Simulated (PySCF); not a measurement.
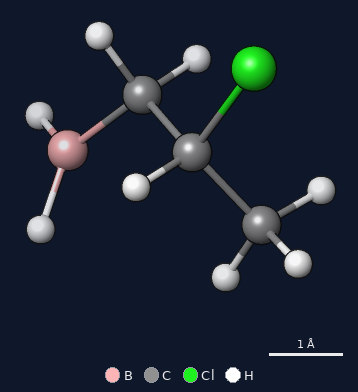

C₃H₈BCl, before the relaxation. Style: ball-and-stick. Shown from a free direction.

The start comes from GFN2-xTB. Its atoms were then displaced at random by about 0.01 Å.

Theory: PySCF, PBE0-D3(BJ)/def2-SVP geometry optimisation, gas phase.

```xyz
13

B     1.8252    0.4118   -0.2925
C     0.7406   -0.6937   -0.0338
C    -0.5759   -0.2572    0.6161
C    -1.3934    0.5769   -0.3038
Cl   -1.4964   -1.7239    1.1156
H     2.7365    0.1885   -0.9508
H     1.7025    1.5001    0.1724
H     0.5312   -1.2426   -0.9479
H     1.2408   -1.4128    0.6397
H    -0.3613    0.2821    1.5641
H    -2.3651    0.8503    0.1993
H    -0.8861    1.4796   -0.5777
H    -1.6928    0.0241   -1.2111
```

Predict the outcome.

Answer. The largest move after the best rigid fit is that of H6, 0.064 Å. By element the largest moves are H 0.064 Å, C 0.047 Å, B 0.025 Å, Cl 0.020 Å. Some distances before and after: B1–H6 1.146 → 1.210 Å, C4–H12 1.071 → 1.102 Å, C4–H11 1.128 → 1.099 Å, C3–C4 1.487 → 1.514 Å. Bond angles that change, for instance: H11–C4–H13 104.7° → 108.4°, H8–C2–H9 105.7° → 103.3°. The energy falls by 0.138 eV in 8 geometry steps. The run took 38 s on 1 thread of Arm Neoverse V1, with other jobs on the host.

The structure at the end:

```xyz
13

B     1.8003    0.4152   -0.2947
C     0.7350   -0.6904   -0.0388
C    -0.5669   -0.2643    0.6088
C    -1.4392    0.5815   -0.2948
Cl   -1.5061   -1.7245    1.1326
H     2.7869    0.1502   -0.9426
H     1.7023    1.5250    0.1823
H     0.5466   -1.2857   -0.9508
H     1.2745   -1.4015    0.6238
H    -0.3584    0.2770    1.5435
H    -2.3794    0.8544    0.2038
H    -0.9082    1.5093   -0.5636
H    -1.6816    0.0369   -1.2199
```

The end point in the same view:

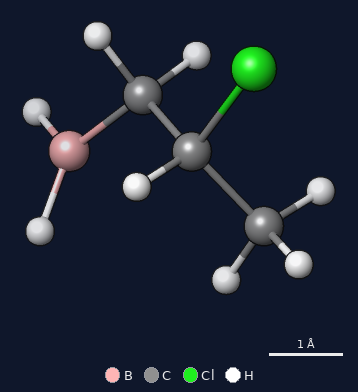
